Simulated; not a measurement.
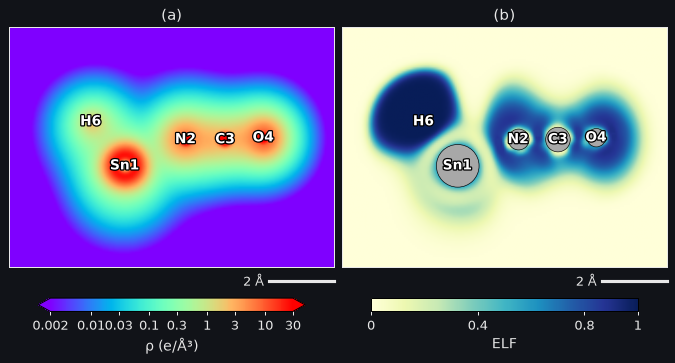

Figure. CH₃NOSn (Sn(NCO)H3). (a) electron density; (b) ELF on the plane of atoms N2, Sn1 and H6. Grey discs cover the atomic cores in the ELF map.

Geometry: r2SCAN-D4/def2-SVP; core potentials replace the inner electrons of Sn.

Theory: RKS PBE0-D4/def2-TZVP.

Input

```
crystal:
  periodic: [false, false, false]
  atoms:
    - {symbol: Sn, position_ang: [-0.018132, 0.019009, -1.162572]}
    - {symbol: N, position_ang: [-0.180483, 0.261197, 0.848848]}
    - {symbol: C, position_ang: [0.005336, 0.004002, 2.010700]}
    - {symbol: O, position_ang: [0.154810, -0.201351, 3.160786]}
    - {symbol: H, position_ang: [1.652545, -0.017931, -1.512961]}
    - {symbol: H, position_ang: [-0.805696, 1.383009, -1.810891]}
    - {symbol: H, position_ang: [-0.808389, -1.447944, -1.533901]}
basis:
  gaussian: {orbitals: def2-TZVP, initial_orbitals: start.molden}
hamiltonian: {xc: pbe0, dispersion: d4}
scf: {omitted_lower_state_checks: [starts]}
output: {orbitals: {seedname: orbitals}}
```

Command:

```sh
dft run in.yaml --threads 2 --pin off --events-out ev --progress --plain --max-ram 32768MiB --backend cpu
```

Q: Interpret the plot.

A:
- The section cuts through Sn, N, C, O and H sites.
- C–O (1.18 Å): ρ is about 3.6 e/Å³ halfway; the ELF peaks at about 0.85 between the atoms; a short, multiple covalent bond.
- C–N (1.20 Å): ρ is about 3.1 e/Å³ halfway; the ELF peaks at about 0.85 between the atoms; a short, multiple covalent bond.
- Sn–N (2.03 Å): ρ at the midpoint is about 0.73 e/Å³; the ELF peaks at about 0.85 in the valence shell of N, 0.7 Å from its nucleus, and is about 0.20 at the midpoint.
- Sn–H (1.70 Å): ρ at the midpoint is about 1.2 e/Å³; the ELF climbs to about 1 towards the hydrogen.
- The ELF also peaks beside O4 and N2, away from the bonds: lone-pair regions.

Run time: the PBE0-D4/def2-TZVP single point behind this (7 atoms in its input) took 2.1 s of wall time on 2 threads of AMD EPYC 7R13. The host was shared, so the time is rough. The program was a development build.
